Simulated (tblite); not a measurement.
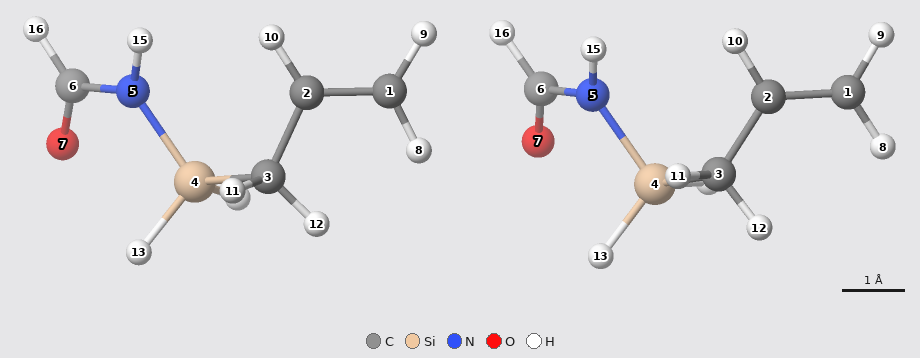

Two geometries of C₄H₉NOSi, drawn at one scale. One is the start of a relaxation, the other its converged end. The picture is a ball-and-stick view, seen from a free direction.

Computed with GFN2-xTB geometry optimisation, gas phase (tblite 0.8.0). 

Which of the two is the end point?

The right one is the relaxed one. The largest move after the best rigid fit is that of an H atom, 0.44 Å. By element the largest moves are H 0.44 Å, O 0.26 Å, C 0.20 Å, N 0.09 Å, Si 0.07 Å. Among the contacts that change: C–N 1.435 → 1.341 Å, H–N 1.074 → 1.007 Å, C–Si 1.852 → 1.913 Å, C–O 1.265 → 1.206 Å. Bond angles that change, for instance: C–C–C 115.0° → 124.6°, C–Si–N 112.8° → 104.4°, C–C–H 123.2° → 115.7°. Over 94 geometry steps the energy falls by 0.731 eV.

Run time: the GFN2-xTB geometry optimisation behind this (16 atoms in its input) took 0.89 s of wall time on one thread of Arm Neoverse N1, with a peak memory of 0.18 GiB. The host was shared with other jobs.
